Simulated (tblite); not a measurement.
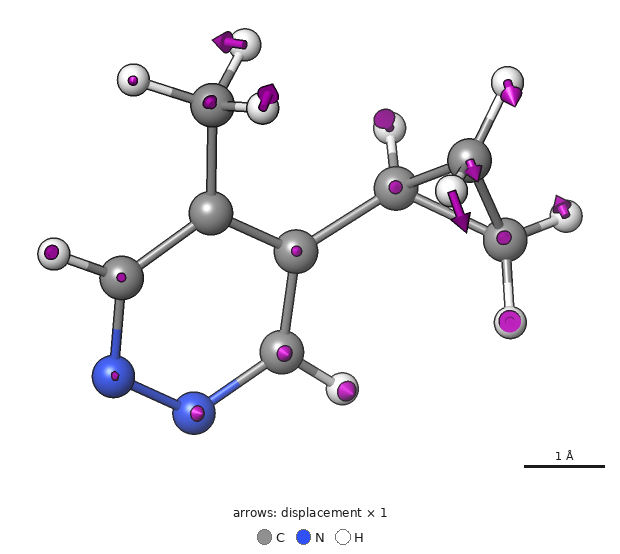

A relaxation of C$_{8}$H$_{10}$N$_{2}$. The starting structure is drawn; purple arrows show the displacements, at their true length. The two geometries are superimposed by the best rigid fit.

A ball-and-stick model, seen at a tilt.

Method: tblite 0.8.0, GFN2-xTB geometry optimisation, gas phase. 

**Atoms of which element are displaced furthest, and by how much?**

Hydrogen: up to 0.58 Å, against 0.32 Å for carbon.

**What happened in the run?**

The energy falls by 20.6 kJ/mol in 96 geometry steps. The atom that moves furthest after the best rigid fit is an H atom (0.58 Å). Largest moves by element: H 0.58 Å, C 0.32 Å, N 0.23 Å. Some distances before and after: C–N 1.364 → 1.317 Å, N–N 1.338 → 1.299 Å, C–C 1.506 → 1.481 Å, C–C 1.521 → 1.498 Å. Bond angles that change, for instance: C–C–C 118.4° → 121.7°, C–C–C 118.9° → 116.1°, C–C–H 115.0° → 112.9°. Among other motions, torsion angles change about C–C by about 25°, C–C by about 25°.
